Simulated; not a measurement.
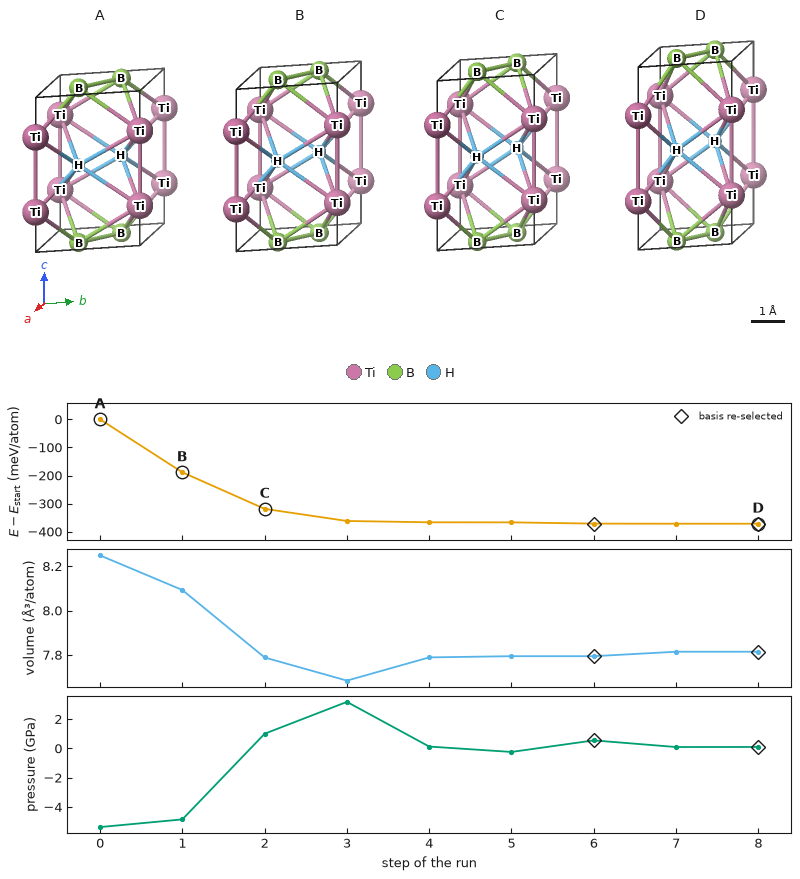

Frames of a relaxation of a crystal of TiBH (a generated structure, set up in P6/mmm) (coarse preliminary run), marked on the history of the run. The picture is a ball-and-stick view of the cell of the calculation, seen slightly off an axis.

All numbers below come from DFT PBE, scalar-relativistic, plane waves, PAW. (plane-wave cutoff 420 eV; k-point mesh 6 × 6 × 4; occupations gaussian; smearing width 0.1 eV; no spin polarisation; cell and atoms relaxed; force threshold 0.04 eV/Å; at most 70 steps)

What happens along the run?

The largest moves relative to the cell, 0.047 Å, are those of Ti atoms. H and B stay in place. The volume changes by −5.3 %, with a = b 3.403 → 3.048 Å (−10.4 %), c 4.936 → 5.829 Å (+18.1 %). Among the contacts that change: Ti–Ti 2.544 → 3.097 Å, Ti–Ti 3.403 → 3.048 Å, Ti–Ti 2.392 → 2.732 Å, B–B 1.965 → 1.760 Å. Bond angles that change, for instance: Ti–H–Ti 62.7° → 75.6°, Ti–H–Ti 95.4° → 86.3°, Ti–H–Ti 129.4° → 133.5°. The space group stays P6/mmm (No. 191). Over 6 accepted moves (8 points after the start) the energy falls by 372 meV per atom. Largest force component: 0.19 eV/Å at the start, 0.011 eV/Å at the end. The pressure goes from −5.36 to 0.10 GPa. The SCF was repeated twice at an unchanged geometry on a basis and grid sized afresh for the cell, which shifted the energy by 4.5 meV per atom at most. The run took 15 s on 1 thread of Arm Neoverse V1, on a shared host, peak memory 0.33 GiB. Energy changes below include the shifts from bases selected anew. From step 0 to 1: volume −1.9 %, energy −189 meV per atom. From step 1 to 2: volume −3.8 %, energy −130 meV per atom. From step 2 to 8: Ti atoms move most (0.03 Å), volume +0.3 %, energy −53.0 meV per atom.

```json
{"step": "0", "E − E(0), meV/atom": "0.00", "largest force component, eV/Å": "0.1878", "pressure, GPa": "-5.36", "volume, Å³/atom": "8.249", "note": ""}
{"step": "1", "E − E(0), meV/atom": "-188.55", "largest force component, eV/Å": "0.1360", "pressure, GPa": "-4.84", "volume, Å³/atom": "8.093", "note": ""}
{"step": "2", "E − E(0), meV/atom": "-318.73", "largest force component, eV/Å": "0.2194", "pressure, GPa": "1.01", "volume, Å³/atom": "7.788", "note": ""}
{"step": "3", "E − E(0), meV/atom": "-361.98", "largest force component, eV/Å": "0.1732", "pressure, GPa": "3.18", "volume, Å³/atom": "7.684", "note": ""}
{"step": "4", "E − E(0), meV/atom": "-366.69", "largest force component, eV/Å": "0.1124", "pressure, GPa": "0.13", "volume, Å³/atom": "7.789", "note": ""}
{"step": "5", "E − E(0), meV/atom": "-366.89", "largest force component, eV/Å": "0.0060", "pressure, GPa": "-0.24", "volume, Å³/atom": "7.794", "note": ""}
{"step": "6", "E − E(0), meV/atom": "-371.39", "largest force component, eV/Å": "0.0262", "pressure, GPa": "0.55", "volume, Å³/atom": "7.794", "note": "same geometry, new basis"}
{"step": "7", "E − E(0), meV/atom": "-371.71", "largest force component, eV/Å": "0.0115", "pressure, GPa": "0.10", "volume, Å³/atom": "7.814", "note": ""}
{"step": "8", "E − E(0), meV/atom": "-371.74", "largest force component, eV/Å": "0.0114", "pressure, GPa": "0.10", "volume, Å³/atom": "7.814", "note": "same geometry, new basis"}
```
